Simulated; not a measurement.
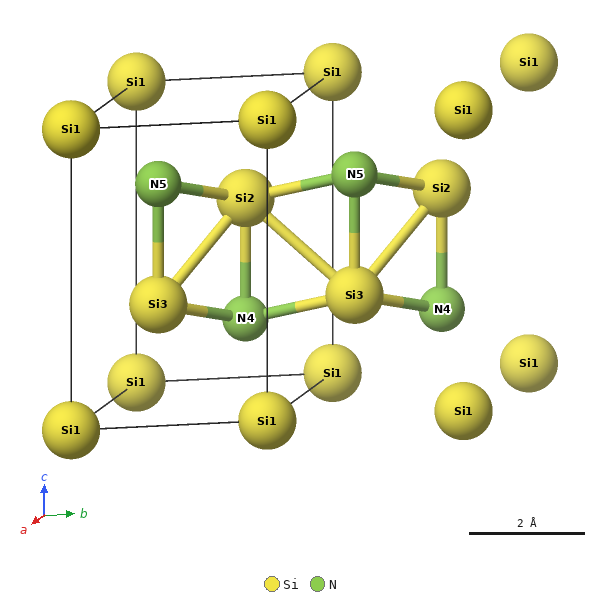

*The structure as given in the input (ball-and-stick view of the cell of the calculation, repeated 1 × 2 × 1, seen slightly off an axis; atoms are numbered from 1 in the order of the input).*

## Run report: Si$_{3}$N$_{2}$, single-point calculation

The run: single-point calculation of Si$_{3}$N$_{2}$ (P-3m1, 5 atoms in the cell). Method and program: DFT PBE, scalar-relativistic, plane waves, PAW, no spin polarisation.

The structure was built on a prototype by a generator; it need not be a known phase. It belongs to a series of runs on one base structure; here: anti-A-type sesquioxide type (P-3m1, No. 164). Figures and captions count atoms from 1; the log counts them from 0 in places.

The input
```yaml
crystal:
  lattice:
    - [3.4939161274, 0.0, 0.0]
    - [-1.7469580637, 3.025820125, 0.0]
    - [0.0, 0.0, 5.4359659546]
  atoms:
    - { symbol: Si, position: [0.0, 0.0, 0.0] }
    - { symbol: Si, position: [0.3333333333, 0.6666666667, 0.645] }
    - { symbol: Si, position: [0.6666666667, 0.3333333333, 0.355] }
    - { symbol: "N", position: [0.3333333333, 0.6666666667, 0.245] }
    - { symbol: "N", position: [0.6666666667, 0.3333333333, 0.755] }
basis:
  ecutwfc: 420
kpoints:
  mp_grid: { grid: [6, 6, 4] }
hamiltonian:
  xc: pbe
scf:
  occupations: { method: gaussian, width: 0.1 }
  lower_state_search: "off"
output:
  forces: true
  stress: true
  eigenvalues: true
```

Run as:
```bash
dft run input.yaml --threads 1 --pin off --max-ram 2560MiB --backend cpu --events-out ev --progress --plain --runs-dir out
```

The program's output
```
Engine: dft, x86_64-unknown-linux-gnu
Pseudopotentials: kind: paw
Pseudopotential: Si, paw, valence charge 4, recommended cutoff 420 eV (normal), Si.paw
Pseudopotential: N, paw, valence charge 5, recommended cutoff 420 eV (normal), N.paw
Functional definition: PBE
  parameter kappa = 0.804
  parameter beta = 0.06672455060314922
  exchange = pbe_x(kappa = kappa, mu = beta*pi^2/3)
  correlation = pbe_c(beta = beta)
Crystal: 5 atoms, lattice volume = 57.469 Å³
Basis set: ecut = 420 eV, 1105 PW (Γ), exchange–correlation on 48×48×80 points (8 copies of the dense FFT grid, shifted against one another)
Bands: 16, of which v1, the nominal top of the filled ones, is band 11 counted from 1 (10 counted from 0)
Symmetry: 12 space group operations
Space group: P-3m1 (ITA 164), of the structure as read, at distance tolerance 3.9e-5 Å
k-points: 24 of 144
Non-local potential: Si, projectors of the file, l = 0: 2, l = 1: 2, l = 2: 2
Non-local potential: N, projectors of the file, l = 0: 2, l = 1: 2, l = 2: 1
PAW form: soft (Blöchl's): semilocal exchange-correlation on the pseudo side does not see the compensation charge
PAW one-centre angular grid: Si, 110 points (default); XC on 64 Gauss nodes
PAW one-centre angular grid: N, 110 points (default); XC on 64 Gauss nodes
Initial density: superposition of atomic densities (neutral atoms: chi_scale 0, normalization atom), corrected by the library's trained network
Initial wavefunctions: pseudopotential atomic-orbital guess
Functional: x = pbe(κ = 0.804, μ = 0.2195149727645171), c = pbe(β = 0.06672455060314922)
SCF iter   1: F=—  HF=-2669.030882 eV  |F-HF|=—  |Δ(HF+E_count)|=         —  Δρ=4.65e-3  dr2=1.62e-2  ethr=1.77e-3  ⟨swp⟩=5.5  Hψ=2184  notcnv=0
preconditioner: auto → none  [insulator: Δε(μ)=0.121 eV  Ē_g=9.747 eV  σ=0.100 eV  W_gap=0.53  n_scr=10 (ndim 8)  ℏωp=23.0 eV  f_vac=0.000  D(μ)=2.08/eV (n_scr^D=22)  ε∞_Penn≈6.6]
SCF iter   2: F=—  HF=-2669.027983 eV  |F-HF|=—  |Δ(HF+E_count)|=   2.90e-3  Δρ=2.01e-3  dr2=3.22e-3  ethr=7.35e-5  ⟨swp⟩=1.4  Hψ=659  notcnv=0
SCF iter   3: F=—  HF=-2669.027703 eV  |F-HF|=—  |Δ(HF+E_count)|=   2.80e-4  Δρ=9.71e-4  dr2=1.35e-3  ethr=1.46e-5  ⟨swp⟩=2.0  Hψ=533  notcnv=0
SCF iter   4: F=—  HF=-2669.027473 eV  |F-HF|=—  |Δ(HF+E_count)|=   2.30e-4  Δρ=2.32e-4  dr2=1.50e-5  ethr=6.12e-6  ⟨swp⟩=2.4  Hψ=502  notcnv=0
SCF iter   5: F=—  HF=-2669.027469 eV  |F-HF|=—  |Δ(HF+E_count)|=   3.84e-6  Δρ=2.76e-5  dr2=3.29e-7  ethr=6.84e-8  ⟨swp⟩=2.6  Hψ=630  notcnv=0
SCF iter   6: F=-2669.027469 eV  HF=-2669.027469 eV  |F-HF|=8.53e-9  |Δ(HF+E_count)|=   1.18e-7  Δρ=5.46e-6  dr2=1.88e-8  ethr=4.55e-10  ⟨swp⟩=6.9  Hψ=1887  notcnv=0
SCF 1 converged in 6 iterations: F = -2669.027469 eV  dr2 = 1.88e-8
  greatest PAW one-centre occupation: 0.855 electrons in one spin orbital (limit 2), on the N atom at site 4 (counted from 0), in its partial waves of l = 0
SCF converged after 6 iterations
Free energy (F): -2669.027469 eV
Harris-Foulkes:  -2669.027469 eV  (|F-HF|=8.53e-9)
Internal energy: -2669.017278 eV  (E = F + TS)
E sigma→0 (E₀):  -2669.022374 eV
Entropy (-TS):   -0.010192 eV (-2.038 meV/atom)
Fermi energy:    11.127950 eV
--- Per-component energies (eV) ---
  E_band       = 73.488196
  E_kinetic    = 377.779539
  E_local      = -412.174266  (includes V_loc(G=0)·N_el)
  E_nonlocal   = 171.941129
  E_hartree    = 136.225378
  E_xc         = -288.262888
  E_vxc        = -296.134274  (∫ρ·V_xc dr)
  E_paw        = -1787.693588  (= ΣΔE_a)
  E_vpaw       = -40.374334  (= ΣTr[D̂ρ^β])
  E_aug_tail   = 0.000187  (compensation charges beyond the density's cutoff)
  E_ewald      = -866.832770
  E_smearing   = -0.010192  (= −TS)
  E_closure    = 0.000000  (closes the sum)
  Σ components = -2669.027469   (vs F -2669.027469, Δ=0.00e0)
--- Forces (eV/Å), atoms counted from 1 ---
  atom   1  Si    -0.00000000     0.00000000     0.00000000
  atom   2  Si     0.00000000     0.00000000     0.99067267
  atom   3  Si     0.00000000    -0.00000000    -0.99067267
  atom   4  N      0.00000000     0.00000000     0.50526463
  atom   5  N     -0.00000000    -0.00000000    -0.50526463
  max |Σ_I F_I| component: 1.11e-16 eV/Å
--- Stress (GPa, compression-positive) ---
       10.871929       0.000000      -0.000000
       -0.000000      10.871929       0.000000
       -0.000000       0.000000      13.991365
  P = ⅓ Tr σ = 11.9117 GPa (119.117 kbar)
--- Band table (eV; the first three rows and the last of 24) ---
  k-point 0: bands = ["-7.6204", "-5.5719", "0.0880", "5.4312", "5.4449", "5.4449", "6.4138", "6.4138", "6.6250", "7.7242", "11.8255", "11.8255", "12.9419", "13.4608", "13.4608", "14.4450"]
  k-point 1: bands = ["-7.4247", "-5.9700", "0.8138", "4.2502", "5.5347", "5.5347", "6.3267", "6.3267", "7.3181", "8.0755", "11.6415", "11.6415", "12.0785", "13.1088", "13.2726", "13.2726"]
  k-point 2: bands = ["-7.0553", "-6.5164", "2.3160", "2.5776", "5.6549", "5.6549", "6.2081", "6.2081", "7.8729", "8.3286", "11.1096", "11.5207", "11.5207", "12.7122", "12.9947", "12.9947"]
  k-point 23: bands = ["-5.3063", "-5.3063", "0.6911", "0.6911", "1.5128", "2.2124", "5.8965", "5.8965", "9.4674", "9.5472", "9.5472", "11.4411", "13.1566", "13.1922", "13.1922", "15.5545"]
```

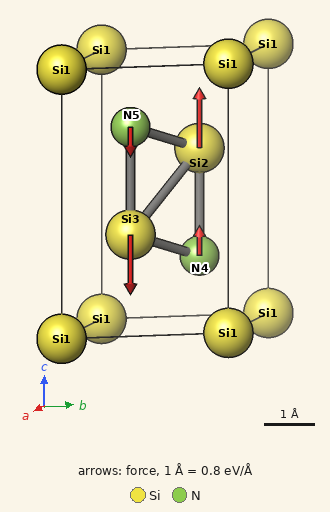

*Forces on the atoms as red arrows (ball-and-stick view of the cell of the calculation, seen slightly off an axis; atoms are numbered from 1 in the order of the input).*

The largest act on Si2, Si3 (0.99 eV/Å); N4, N5 (0.51 eV/Å). The geometry is not a stationary point of this energy.

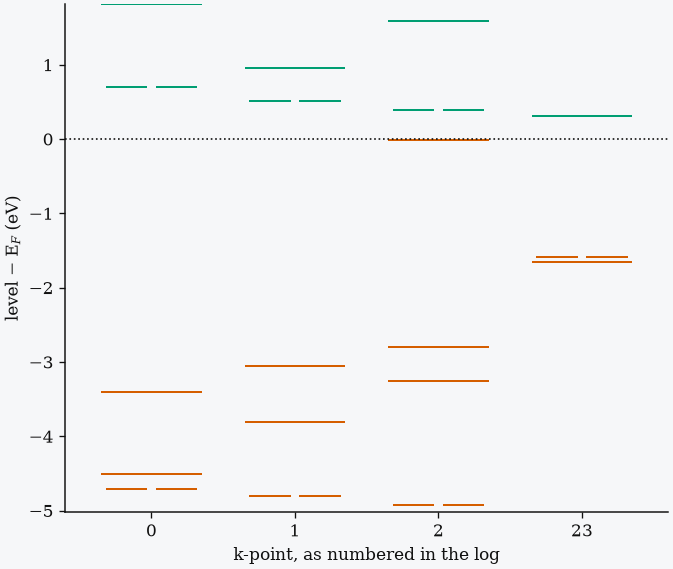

*Kohn–Sham levels near the Fermi level (dotted) at the few k-points that the log prints; levels within 0.02 eV of each other stand side by side.*

The system is metallic on the full mesh.

Summary

```tsv
quantity	value
outcome	converged
space group (tolerance 0.01 Å)	P-3m1 (164)
electrons treated	22
free energy	−2669.0275 eV
Fermi energy	11.128 eV
gap on the k-point mesh	none (metallic)
pressure	11.91 GPa
largest force (length of the vector)	0.991 eV/Å
hardware	1 thread of Intel Xeon @ 2.90GHz (Ice Lake), 192 GiB of memory available, shared host
wall time	1.4 s
peak memory	0.36 GiB
```

Notes

The cell is under a pressure of 11.9 GPa at this level, so it is not at its equilibrium volume.
